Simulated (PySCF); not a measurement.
# Atomic calculation, with input and output: At³⁺

- system: At³⁺, configuration 1s2 2s2 2p6 3s2 3p6 3d10 4s2 4p6 4d10 4f14 5s2 5p6 5d10 6s2 6p2, multiplicity 3.
- method: unrestricted B3LYP, aug-cc-pVTZ-PP with ECP60, scalar-relativistic core potential (PySCF)

Results in brief:

```
                                                quantity                      value
                                                 outcome                  converged
total energy (valence electrons, under a core potential)        −260.477698 hartree
                                                    ⟨S²⟩                      2.001
                                                    ⟨L²⟩                       2.00
                                   static polarisability                 11.1 bohr³
                                     C₆ of the like pair         71.9 hartree bohr⁶
                                          SCF iterations                          5
                                                hardware  1 CPU thread, shared host
                                                CPU time      5 s (integrals apart)
```

The input:
```python
from pyscf import gto, scf, dft, mp, cc
import basis_set_exchange as bse
txt = bse.get_basis("aug-cc-pVTZ-PP", elements=["At"], fmt="nwchem", header=False)
cut = txt.index("\nECP")
mol = gto.M(atom="At 0 0 0", charge=3, spin=2, symmetry="D2h",
            basis=gto.basis.parse(txt[:cut]),
            ecp={"At": gto.basis.parse_ecp(txt[cut:])})
mf = dft.UKS(mol, xc="B3LYP")
mf.irrep_nelec = {'Ag': (4, 4), 'B1g': (1, 1), 'B2g': (1, 1), 'B3g': (1, 1), 'B1u': (2, 1), 'B2u': (2, 1), 'B3u': (1, 1)}
mf.kernel()
```

The script is an equivalent of what the driver set up; the driver started from orbitals of its own, so the log can be shorter than this script's would be, and it computed the properties (radii, ⟨L²⟩, response) afterwards. It held the occupations shell by shell, which the script's counts by irreducible representation don't always enforce.

The run was one of a batch that the task file lists, launched with:
```bash
OMP_NUM_THREADS=1 python <driver script> TASK.json OUT
```

Output (extracts):
```
damping factor = 0
level_shift factor = 0
DIIS = <class 'pyscf.scf.diis.CDIIS'>
diis_start_cycle = 1
diis_space = 10
diis_damp = 0
SCF conv_tol = 1e-09
SCF conv_tol_grad = None
number electrons alpha = 12  beta = 10
XC functionals = B3LYP
    P. J. Stephens, F. J. Devlin, C. F. Chabalowski, and M. J. Frisch.,  J. Phys. Chem. 98, 11623 (1994)
cycle= 1 E= -260.477682583982  delta_E= -0.00554  |g|= 0.00618  |ddm|= 0.442
cycle= 2 E= -260.477697435223  delta_E= -1.49e-05  |g|= 0.002  |ddm|= 0.0137
cycle= 3 E= -260.477698331964  delta_E= -8.97e-07  |g|= 0.000501  |ddm|= 0.005
cycle= 4 E= -260.477698394756  delta_E= -6.28e-08  |g|= 1e-05  |ddm|= 0.000873
cycle= 5 E= -260.477698394835  delta_E= -7.88e-11  |g|= 4.7e-07  |ddm|= 2.59e-05
converged SCF energy = -260.477698394835  <S^2> = 2.001093  2S+1 = 3.0007286
```

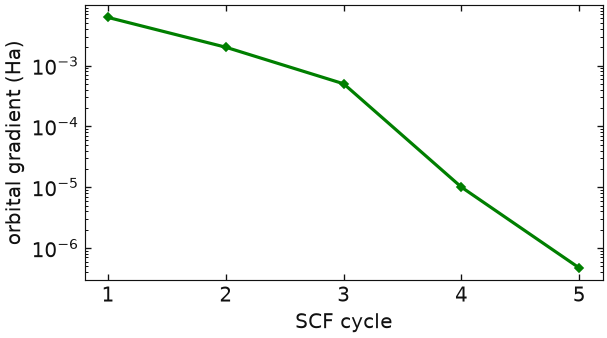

**Figure 1.** Convergence: orbital gradient against the SCF cycle. The residual falls at every step. It goes from 0.0062 to 4.7×10⁻⁷ in 5 steps.

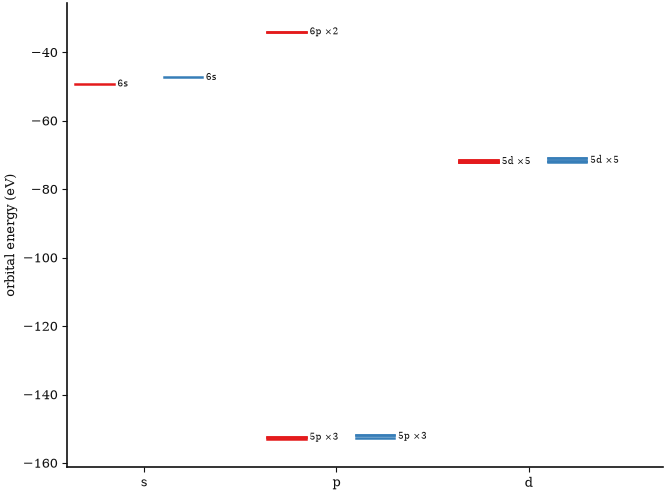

**Figure 2.** Orbital energies of the mean field, from the top down to −152.9 eV, by angular momentum, α spin at the left of each column and β at the right; ×n counts the orbitals under one label. The highest filled orbital is 6p α at −34.1 eV, the lowest empty one p α at −32.3 eV.
